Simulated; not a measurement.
# Dielectric response of Li2Se (111) films, part 2 of 4

Wanted: ε of antifluorite Li2Se (111) by finite fields on slabs, and the band edges against the vacuum where run.

Plane-wave DFT, PBEsol, built-in PAW.

So far, gap on the k-mesh (eV): step 2 (relaxing the slab, 6 atoms, units 2) 3.26.

## Step 3: Atoms held, 6 atoms, units 2, field 0.05 V/Å

A sawtooth potential applies the field, turning back in the middle of the vacuum. With the dipole correction the typed value is the field outside the slab. The induced dipole is small, so the SCF threshold is tight.

input.yaml reads:

```yaml
crystal:
  lattice:
    - [4.2426406861, -2.9e-09, 0.0]
    - [-2.1213203406, 3.6742346148, 0.0]
    - [0.0, 0.0, 23.1961524227]
  atoms:
    - { symbol: Li, position: [0.6666666667, 0.3333333333, 0.3976264268] }
    - { symbol: Se, position: [0.3333333333, 0.6666666667, 0.4247639798] }
    - { symbol: Li, position: [0.0, 0.0, 0.4645015423] }
    - { symbol: Li, position: [0.3333333333, 0.6666666667, 0.5354984575] }
    - { symbol: Se, position: [0.0, 0.0, 0.5752360204] }
    - { symbol: Li, position: [0.6666666667, 0.3333333333, 0.6023735732] }
kpoints:
  mp_grid: { grid: [6, 6, 1] }
hamiltonian:
  xc: pbesol
scf:
  occupations: { method: fixed }
  convergence: { dr2_threshold: 1.0e-10 }
efield:
  axis: 3
  dipole_correction: true
  ramp_position: 0.97
  ramp_width: 0.06
  amplitude: 0.05
output:
  write_potential: true
  write_density: true
  volumetric_format: npy
```

On the command line:

```sh
$ dft run input.yaml --threads 4 --pin off --max-ram 6144MiB --backend cpu --events-out ev --progress --plain --runs-dir out
```

Numbers of over 12 decimals in the logs are rounded to 6 here.

The program printed:

```text
[...]
Crystal: 6 atoms, lattice volume = 361.592 Å³
Basis set: ecut = 420 eV, 7043 PW (Γ)
Bands: 28, of which v1, the nominal top of the filled ones, is band 22 counted from 1 (21 counted from 0)
Symmetry: 6 space group operations
k-points: 7 of 36 (time reversal used)
[...]
SCF iter   1: F=—  HF=-11668.569555 eV  |F-HF|=—  |Δ(HF+E_count)|=         —  Δρ=1.63e-2  dr2=3.67e0  ethr=3.10e-3  p=0.032 e·Å  D=1.59e-2 V/Å  ΔV_dip=-0.37 eV  dr2_dipole=1.51e-4  V_vac-E_F(+/−)=9.72/9.03 eV  ⟨swp⟩=5.4  Hψ=786  notcnv=0  defer=27
[...]
SCF iter  12: F=-11667.292588 eV  HF=-11667.292588 eV  |F-HF|=5.82e-11  |Δ(HF+E_count)|=  1.55e-10  Δρ=7.08e-8  dr2=1.42e-11  ethr=1.00e-12  p=0.025 e·Å  D=1.27e-2 V/Å  ΔV_dip=-0.29 eV  dr2_dipole=1.47e-15  V_vac-E_F(+/−)=5.14/4.37 eV  ⟨swp⟩=14.0  Hψ=966  notcnv=0
SCF 1 converged in 12 iterations: F = -11667.292588 eV  dr2 = 1.42e-11
[...]
WARN: The output density's exchange-correlation potential varies sharply where the density is thin. Do not read a vacuum level from v_tot or v_xc, or from such a field of the output density. On a cell that repeats whose density bears no net charge and no dipole along the vacuum's axis use v_es (v_loc + v_h of the components); under efield.dipole_correction with no amplitude use v_es + v_field, which holds any externa [...]
SCF converged after 12 iterations
[...]
Free energy (F): -11667.292588 eV
[...]
Internal energy: -11667.292588 eV  (E = F + TS)
E sigma→0 (E₀):  -11667.292588 eV
Fermi energy:    -2.370165 eV
Dipole field:    D = 0.012668 V/Å  (p = 0.025313 e·Å, saw-weighted, corrected)
Work function:   not extracted (applied field tilts the vacuum); planar V_es + V_field profile in the machine report
[...]
--- Band table (eV; the first three rows and the last of 7) ---
  k-point 0: bands = [... 18 lower, -2.6300, -2.6300, -2.3702, -2.3702, 0.8830, 1.6315, 2.2055, 2.6416, ... 2 higher]
  k-point 1: bands = [... 18 lower, -3.0542, -2.9091, -2.7633, -2.5515, 1.3778, 1.8087, 2.5190, 2.8249, ... 2 higher]
  k-point 2: bands = [... 18 lower, -3.6581, -3.3377, -2.8916, -2.7302, 1.5493, 2.2365, 2.5498, 3.1512, ... 2 higher]
  k-point 6: bands = [... 18 lower, -4.3045, -3.7914, -3.0445, -3.0115, 2.0958, 3.4261, 3.4619, 3.5571, ... 2 higher]
```

Run time: 2.5 s. Hardware: 4 threads of Arm Neoverse V2, shared host; peak memory 0.54 GiB.

Reading the cycles: dr2 is the Hartree energy of the density residual (eV), the measure of convergence; HF is the Harris–Foulkes estimate of the energy, which meets the free energy F at convergence.

Numbers from this step:

* gap on the k-mesh: 3.253 eV
* dipole along the normal: 0.02531 e·Å

The dipole is 0.0253 e·Å, and the gap on the mesh 3.253 eV.

## Step 4: Single point, 6 atoms, units 2, field -0.05 V/Å

input.yaml: that of step 3 with these lines changed.

```diff
@@ -24,3 +24,3 @@
   ramp_width: 0.06
-  amplitude: 0.05
+  amplitude: -0.05
 output:
```

The program printed:

```text
[...]
Crystal: 6 atoms, lattice volume = 361.592 Å³
Basis set: ecut = 420 eV, 7043 PW (Γ)
Bands: 28, of which v1, the nominal top of the filled ones, is band 22 counted from 1 (21 counted from 0)
Symmetry: 6 space group operations
k-points: 7 of 36 (time reversal used)
[...]
k-point 0: bands = [... 18 lower, -2.6300, -2.6300, -2.3702, -2.3702, 0.8830, 1.6315, 2.2055, 2.6416, ... 2 higher]
  k-point 1: bands = [... 18 lower, -3.0542, -2.9091, -2.7633, -2.5515, 1.3778, 1.8087, 2.5190, 2.8249, ... 2 higher]
  k-point 2: bands = [... 18 lower, -3.6581, -3.3377, -2.8916, -2.7302, 1.5493, 2.2365, 2.5498, 3.1512, ... 2 higher]
  k-point 6: bands = [... 18 lower, -4.3045, -3.7914, -3.0445, -3.0115, 2.0958, 3.4261, 3.4619, 3.5571, ... 2 higher]
[key lines of the parts left out:]
SCF converged after 12 iterations
Free energy (F): -11667.292588 eV
Fermi energy:    -2.370165 eV
Dipole field:    D = -0.012668 V/Å  (p = -0.025314 e·Å, saw-weighted, corrected)
```

Elapsed: 2.5 s, on 4 threads; peak memory 0.53 GiB; 8.8 s of CPU time.

The dipole is -0.0253 e·Å, and the gap on the mesh 3.253 eV.

## Step 5: Response with the atoms held, 6 atoms, units 2

This step: plane-wave DFT, PBEsol, built-in PAW; response to a field along the normal, atoms held.

The two fields give this film's response with the atoms held: the electronic part.

This step gave:

```
equivalent conductor thickness p/(ε₀AE) : 5.877 Å
distance between the outer atoms        : 4.749 Å
thickness                               : 6.928 Å
```

Local field over the applied field, running mean. From the potentials at -0.05 and 0.05 V/Å; running mean over 3.464 Å, taken twice. The local field over applied field by z:

| z (Å) | local field over applied field |
| --- | --- |
| 5 | 0.981 |
| 6 | 0.920 |
| 7 | 0.784 |
| 8 | 0.588 |
| 9 | 0.394 |
| 10 | 0.265 |
| 11 | 0.210 |
| 12 | 0.207 |
| 13 | 0.249 |
| 14 | 0.363 |
| 15 | 0.548 |
| 16 | 0.749 |
| 17 | 0.899 |
| 18 | 0.974 |

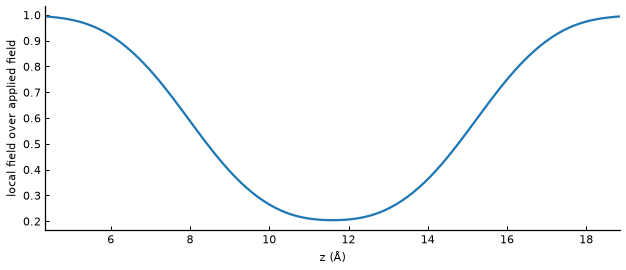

Local field over applied field against z.

Electrons, planar mean, per unit field. The induced electron density by z:

| z (Å) | induced electron density (e/Å³ per V/Å) |
| --- | --- |
| 5 | 1.2e-5 |
| 6 | 9.2e-5 |
| 7 | 5.7e-4 |
| 8 | 0.00244 |
| 9 | 0.00229 |
| 10 | -1.1e-4 |
| 11 | -0.00259 |
| 12 | 0.00204 |
| 13 | 2.9e-4 |
| 14 | -0.00126 |
| 15 | -0.00290 |
| 16 | -7.9e-4 |
| 17 | -1.3e-4 |
| 18 | -1.9e-5 |

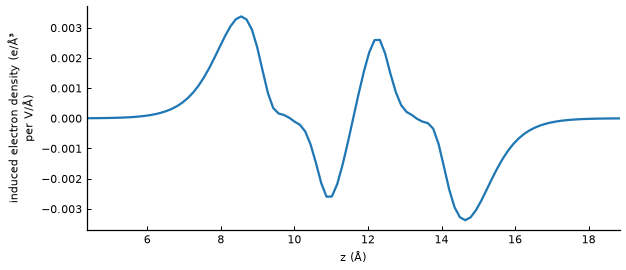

Induced electron density, plotted against z.

By hand: between -0.05 and 0.05 V/Å the dipole changes by 0.05063 e·Å, a slope of 0.5063 e·Å²/V. A perfect conductor of thickness t has p = ε₀AEt, so t = 180.95 × 0.5063 / 15.588 = 5.88 Å (e/ε₀ = 180.95 V·Å, A in Å²).

The induced dipole is that of a conductor 5.88 Å thick.

## Step 6: Relaxing in the field, 6 atoms, field 0.05 V/Å

This step: plane-wave DFT, PBEsol, built-in PAW.

Now the atoms may follow the field. A weak field makes forces of meV/Å to tens of meV/Å, so the force tolerance is set well below the usual one.

input.yaml: that of step 4 with these lines changed.

```diff
@@ -24,3 +24,6 @@
   ramp_width: 0.06
-  amplitude: -0.05
+  amplitude: 0.05
+relax:
+  f_tol: 0.0006
+  max_steps: 70
 output:
```

The program printed:

```text
[...]
Crystal: 6 atoms, lattice volume = 361.592 Å³
Basis set: ecut = 420 eV, 7043 PW (Γ), exchange–correlation on 60×60×320 points (8 copies of the dense FFT grid, shifted against one another)
Bands: 28, of which v1, the nominal top of the filled ones, is band 22 counted from 1 (21 counted from 0)
Symmetry: 6 space group operations
k-points: 7 of 36 (time reversal used)
[...]
SCF iter   1: F=—  HF=-11668.569569 eV  |F-HF|=—  |Δ(HF+E_count)|=         —  Δρ=1.63e-2  dr2=3.67e0  ethr=3.10e-3  p=0.032 e·Å  D=1.59e-2 V/Å  ΔV_dip=-0.37 eV  dr2_dipole=1.51e-4  V_vac-E_F(+/−)=9.72/9.03 eV  ⟨swp⟩=5.4  Hψ=786  notcnv=0  defer=27
[...]
SCF iter  12: F=-11667.292647 eV  HF=-11667.292647 eV  |F-HF|=2.73e-10  |Δ(HF+E_count)|=  4.73e-10  Δρ=6.73e-8  dr2=1.17e-11  ethr=1.00e-12  p=0.025 e·Å  D=1.27e-2 V/Å  ΔV_dip=-0.29 eV  dr2_dipole=1.41e-15  V_vac-E_F(+/−)=5.14/4.37 eV  ⟨swp⟩=6.1  Hψ=880  notcnv=0
SCF 1 converged in 12 iterations: F = -11667.292647 eV  dr2 = 1.17e-11
[...]
relax step   1: F+E_penalty+E_count = -11667.29264710 eV  Δ(F+E_penalty+E_count) = +0.000e0 eV  max|allowed force component| = 2.061e-2 eV/Å  Δτ_max = 0.0000 Å  (12 SCF iters, accepted)
[...]
SCF iter   7: F=-11667.292759 eV  HF=-11667.292759 eV  |F-HF|=1.80e-10  |Δ(HF+E_count)|=   3.70e-9  Δρ=1.24e-7  dr2=3.92e-11  ethr=1.00e-12  p=0.032 e·Å  D=1.60e-2 V/Å  ΔV_dip=-0.37 eV  dr2_dipole=4.89e-12  V_vac-E_F(+/−)=5.10/4.41 eV  ⟨swp⟩=7.4  Hψ=963  notcnv=0
SCF 2 converged in 7 iterations: F = -11667.292759 eV  dr2 = 3.92e-11
relax step   2: F+E_penalty+E_count = -11667.29275891 eV  Δ(F+E_penalty+E_count) = -1.118e-4 eV  max|allowed force component| = 6.794e-3 eV/Å  Δτ_max = 0.0062 Å  (7 SCF iters, accepted)
SCF iter   1: F=—  HF=-11667.292846 eV  |F-HF|=—  |Δ(HF+E_count)|=         —  Δρ=2.36e-5  dr2=1.65e-5  ethr=4.31e-7  p=0.032 e·Å  D=1.60e-2 V/Å  ΔV_dip=-0.37 eV  dr2_dipole=7.90e-6  V_vac-E_F(+/−)=5.10/4.41 eV  ⟨swp⟩=2.3  Hψ=374  notcnv=0  defer=27
[...]
SCF iter   6: F=-11667.292773 eV  HF=-11667.292773 eV  |F-HF|=4.98e-10  |Δ(HF+E_count)|=   2.28e-9  Δρ=1.36e-7  dr2=5.79e-11  ethr=1.00e-12  p=0.030 e·Å  D=1.52e-2 V/Å  ΔV_dip=-0.35 eV  dr2_dipole=1.51e-12  V_vac-E_F(+/−)=5.11/4.40 eV  ⟨swp⟩=7.0  Hψ=934  notcnv=0
SCF 3 converged in 6 iterations: F = -11667.292773 eV  dr2 = 5.79e-11
relax step   3: F+E_penalty+E_count = -11667.29277333 eV  Δ(F+E_penalty+E_count) = -1.443e-5 eV  max|allowed force component| = 6.470e-5 eV/Å  Δτ_max = 0.0017 Å  (6 SCF iters, accepted)
NSCF: frozen V_eff on 7 k-points
the band table was solved once a step of the walk had ended and its energy, with any forces and stress, was formed, with the checks that follow a solve (1434 applications of the Hamiltonian). They found nothing against the state; the energy, forces and stress were not computed again (output.eigenvalues in the input reference)
SCF converged after 6 iterations
[...]
Free energy (F): -11667.292773 eV
[...]
Internal energy: -11667.292773 eV  (E = F + TS)
E sigma→0 (E₀):  -11667.292773 eV
Fermi energy:    -2.370662 eV
Dipole field:    D = 0.015192 V/Å  (p = 0.030359 e·Å, saw-weighted, corrected)
Work function:   not extracted (applied field tilts the vacuum); planar V_es + V_field profile in the machine report
[...]
--- Forces (eV/Å), atoms counted from 1 ---
  atom   1  Li     0.00000000     0.00000000    -0.00000609
  atom   2  Se     0.00000000     0.00000000     0.00002644
  atom   3  Li    -0.00000000    -0.00000000    -0.00006435
  atom   4  Li     0.00000000     0.00000000    -0.00006161
  atom   5  Se     0.00000000    -0.00000000     0.00004670
  atom   6  Li    -0.00000000    -0.00000000     0.00006101
  max |Σ_I F_I| component: 2.10e-6 eV/Å
--- Band table (eV; the first three rows and the last of 7) ---
  k-point 0: bands = [... 18 lower, -2.6289, -2.6289, -2.3707, -2.3707, 0.8864, 1.6326, 2.2156, 2.6470, ... 2 higher]
  k-point 1: bands = [... 18 lower, -3.0547, -2.9082, -2.7632, -2.5518, 1.3850, 1.8040, 2.5290, 2.8360, ... 2 higher]
  k-point 2: bands = [... 18 lower, -3.6578, -3.3370, -2.8918, -2.7303, 1.5507, 2.2416, 2.5466, 3.1511, ... 2 higher]
  k-point 6: bands = [... 18 lower, -4.3092, -3.7914, -3.0337, -3.0220, 2.0963, 3.4433, 3.4465, 3.5587, ... 2 higher]
--- Relaxed structure (3 steps of the walk, 3 accepted, 0 SCFs on fresh bases) ---
  F+E_penalty+E_count = -11667.29277333 eV   max|allowed force component| = 6.470e-5 eV/Å
  atoms:
    - { symbol: Li, position: [0.666667, 0.333333, 0.397815] }
    - { symbol: Se, position: [0.333333, 0.666667, 0.424591] }
    - { symbol: Li, position: [0, 0, 0.464482] }
    - { symbol: Li, position: [0.333333, 0.666667, 0.535480] }
    - { symbol: Se, position: [0, 0, 0.575065] }
    - { symbol: Li, position: [0.666667, 0.333333, 0.602568] }
```

Wall time 4.5 s (4 threads); peak memory 0.57 GiB; 16 s of CPU time.

Hardly anything moved in the relaxation; the energy changed by under 0.2 meV an atom.

This step gave:

```yaml
gap_on_the_k_mesh: 3.257 eV
dipole_along_the_normal: 0.03036 e·Å
```

The relaxation took 3 steps and lowered the energy by 1.3e-4 eV; the largest force on the free atoms ends at 6.5e-5 eV/Å.

The dipole is 0.0304 e·Å, and the gap on the mesh 3.257 eV.

## Step 7: Field on, atoms free, 6 atoms, field -0.05 V/Å

The opposite sign, again from the field-free geometry; the difference of the two cancels what relaxes without a field.

input.yaml: that of step 6 with these lines changed.

```diff
@@ -24,3 +24,3 @@
   ramp_width: 0.06
-  amplitude: 0.05
+  amplitude: -0.05
 relax:
```

The program printed:

```text
[...]
Crystal: 6 atoms, lattice volume = 361.592 Å³
Basis set: ecut = 420 eV, 7043 PW (Γ), exchange–correlation on 60×60×320 points (8 copies of the dense FFT grid, shifted against one another)
Bands: 28, of which v1, the nominal top of the filled ones, is band 22 counted from 1 (21 counted from 0)
Symmetry: 6 space group operations
k-points: 7 of 36 (time reversal used)
[...]
F+E_penalty+E_count = -11667.29277333 eV   max|allowed force component| = 6.586e-5 eV/Å
  atoms:
    - { symbol: Li, position: [0.666667, 0.333333, 0.397432] }
    - { symbol: Se, position: [0.333333, 0.666667, 0.424935] }
    - { symbol: Li, position: [0, 0, 0.464520] }
    - { symbol: Li, position: [0.333333, 0.666667, 0.535518] }
    - { symbol: Se, position: [0, 0, 0.575409] }
    - { symbol: Li, position: [0.666667, 0.333333, 0.602185] }
[key lines of the parts left out:]
SCF converged after 6 iterations
Free energy (F): -11667.292773 eV
Fermi energy:    -2.370661 eV
Dipole field:    D = -0.015192 V/Å  (p = -0.030359 e·Å, saw-weighted, corrected)
```

Wall time 4.5 s (4 threads); peak memory 0.57 GiB.

No atom moved by 0.005 Å in the relaxation.

The relaxation took 3 steps and lowered the energy by 1.3e-4 eV; the largest force on the free atoms ends at 6.6e-5 eV/Å.

The dipole is -0.0304 e·Å, and the gap on the mesh 3.257 eV.

## Step 8: Response with the atoms relaxed, 6 atoms, units 2

This step: plane-wave DFT, PBEsol, built-in PAW; response to a field along the normal, atoms relaxed.

The two relaxed runs give the static response.

This step gave:

| Quantity | Value |
| --- | --- |
| equivalent conductor thickness p/(ε₀AE) | 7.048 Å |

Local field over the applied field, running mean. From the potentials at -0.05 and 0.05 V/Å; running mean over 3.464 Å, taken twice. Table of local field over applied field by z:

| z (Å) | local field over applied field |
| --- | --- |
| 5 | 0.981 |
| 6 | 0.881 |
| 7 | 0.691 |
| 8 | 0.472 |
| 9 | 0.232 |
| 10 | 0.176 |
| 11 | 0.126 |
| 12 | 0.116 |
| 13 | 0.174 |
| 14 | 0.205 |
| 15 | 0.422 |
| 16 | 0.655 |
| 17 | 0.846 |
| 18 | 0.974 |

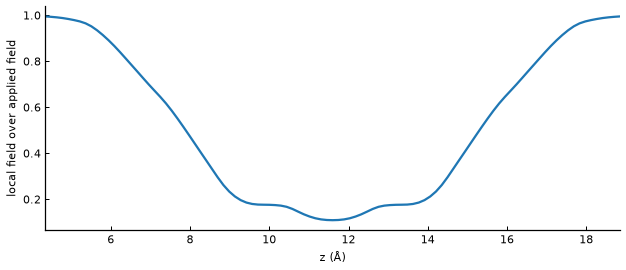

Local field over applied field against z.

The induced dipole is that of a conductor 7.05 Å thick.

## Step 9: Relaxation, 9 atoms, units 3

This step: plane-wave DFT, PBEsol, built-in PAW.

System of this step: Li2Se (111), 3 units. The cell holds 9 atoms: 6 Li and 3 Se. Its edges and angles: a = 4.243 Å, b = 4.243 Å, c = 26.660 Å, α = 90.0°, β = 90.0°, γ = 120.0°. It derives from Li2Se (antifluorite Li2Se). Vacuum lies along c.

The next thickness, treated alike, so that differences show the interior and the faces cancel.

input.yaml reads:

```yaml
crystal:
  lattice:
    - [4.24264069, 0.0, 0.0]
    - [-2.12132034, 3.67423461, 0.0]
    - [0.0, 0.0, 26.6602540378]
  atoms:
    - { symbol: Li, position: [0.66666667, 0.33333333, 0.3375811794] }
    - { symbol: Se, position: [0.33333333, 0.66666667, 0.3700649435] }
    - { symbol: Li, position: [0.0, 0.0, 0.4025487076] }
    - { symbol: Li, position: [0.33333333, 0.66666667, 0.4675162359] }
    - { symbol: Se, position: [0.0, 0.0, 0.5] }
    - { symbol: Li, position: [0.66666667, 0.33333333, 0.5324837641] }
    - { symbol: Li, position: [0.0, 0.0, 0.5974512924] }
    - { symbol: Se, position: [0.66666667, 0.33333333, 0.6299350565] }
    - { symbol: Li, position: [0.33333333, 0.66666667, 0.6624188206] }
kpoints:
  mp_grid: { grid: [6, 6, 1] }
hamiltonian:
  xc: pbesol
scf:
  occupations: { method: fixed }
  convergence: { dr2_threshold: 1.0e-09 }
efield:
  axis: 3
  dipole_correction: true
  ramp_position: 0.97
  ramp_width: 0.06
relax:
  f_tol: 0.003
  max_steps: 100
output:
  eigenvalues: true
  write_potential: true
  write_density: true
  volumetric_format: npy
  elf: true
```

The program printed:

```text
[...]
Crystal: 9 atoms, lattice volume = 415.592 Å³
Basis set: ecut = 420 eV, 8087 PW (Γ), exchange–correlation on 60×60×360 points (8 copies of the dense FFT grid, shifted against one another)
Bands: 42, of which v1, the nominal top of the filled ones, is band 33 counted from 1 (32 counted from 0)
Symmetry: 6 space group operations
[...]
- { symbol: Li, position: [0.333333, 0.666667, 0.467605] }
    - { symbol: Se, position: [0, 0, 0.500000] }
    - { symbol: Li, position: [0.666667, 0.333333, 0.532395] }
    - { symbol: Li, position: [-8.319714104250572e-19, -8.319714104250578e-19, 0.595662] }
    - { symbol: Se, position: [0.666667, 0.333333, 0.629494] }
    - { symbol: Li, position: [0.333333, 0.666667, 0.653271] }
[key lines of the parts left out:]
SCF converged after 7 iterations
Free energy (F): -17501.263204 eV
Fermi energy:    -1.578634 eV
Dipole field:    D = 0.000000 V/Å  (p = 0.000000 e·Å, saw-weighted, corrected)
Work function:   Φ+ = 4.6927 eV   Φ− = 4.6927 eV
```

Run time: 23 s. Hardware: 4 threads; peak memory 0.74 GiB; 87 s of CPU time.

The steps of the relaxation:

| step | energy less that of the first step (eV) | largest force component (eV/Å) |
| --- | --- | --- |
| 1 | 0.0000 | 0.3642 |
| 2 | -0.0760 | 0.1129 |
| 3 | -0.0837 | 0.0324 |
| 4 | -0.0843 | 0.0030 |
| 5 | -0.0843 | 0.0061 |
| 6 | -0.0843 | 0.0001 |

Relaxation step 5 was tried and not accepted.

Forces are held to the 6 operations that the run works with; a distortion that breaks them can't arise in this run.

The atoms that moved most (Å):

| atom | dx | dy | dz | length |
| --- | --- | --- | --- | --- |
| Li1 | 0.000 | 0.000 | 0.244 | 0.244 |
| Li9 | 0.000 | 0.000 | -0.244 | 0.244 |
| Li3 | 0.000 | 0.000 | 0.048 | 0.048 |
| Li7 | 0.000 | 0.000 | -0.048 | 0.048 |
| Se8 | 0.000 | 0.000 | -0.012 | 0.012 |
| Se2 | 0.000 | 0.000 | 0.012 | 0.012 |

Final coordinates:

```cif
data_structure
_symmetry_space_group_name_H-M 'P 1'
_symmetry_Int_Tables_number 1
_cell_length_a 4.2426
_cell_length_b 4.2426
_cell_length_c 26.6603
_cell_angle_alpha 90.000
_cell_angle_beta 90.000
_cell_angle_gamma 120.000
_cell_volume 415.59
loop_
_atom_site_label
_atom_site_type_symbol
_atom_site_fract_x
_atom_site_fract_y
_atom_site_fract_z
_atom_site_occupancy
Li1 Li 0.66667 0.33333 0.34673 1
Se2 Se 0.33333 0.66667 0.37051 1
Li3 Li 0.00000 0.00000 0.40434 1
Li4 Li 0.33333 0.66667 0.46760 1
Se5 Se 0.00000 0.00000 0.50000 1
Li6 Li 0.66667 0.33333 0.53240 1
Li7 Li 0.00000 0.00000 0.59566 1
Se8 Se 0.66667 0.33333 0.62949 1
Li9 Li 0.33333 0.66667 0.65327 1
```

The relaxation took 6 steps and lowered the energy by 0.084 eV; the largest force on the free atoms ends at 1.3e-4 eV/Å.

The gap is 3.24 eV, with the valence edge 4.69 eV and the conduction edge 1.46 eV under the upper vacuum level.

[end of part 2 of 4]

[Logs are printed without paths, hosts, clocks, repeated set-up lines and the standing remarks that a program may print on its own settings, such as how far it seeks lower states.]

[Hosts, paths, dates, database ids (printed as entryN), source tags and the programs' standing remarks are cut or masked in the printed files.]

[Maps of the electrostatic potential energy from the program leave out the sawtooth potential of an applied field or a dipole correction, so their vacuum need not be flat; planar profiles and work functions include it.]
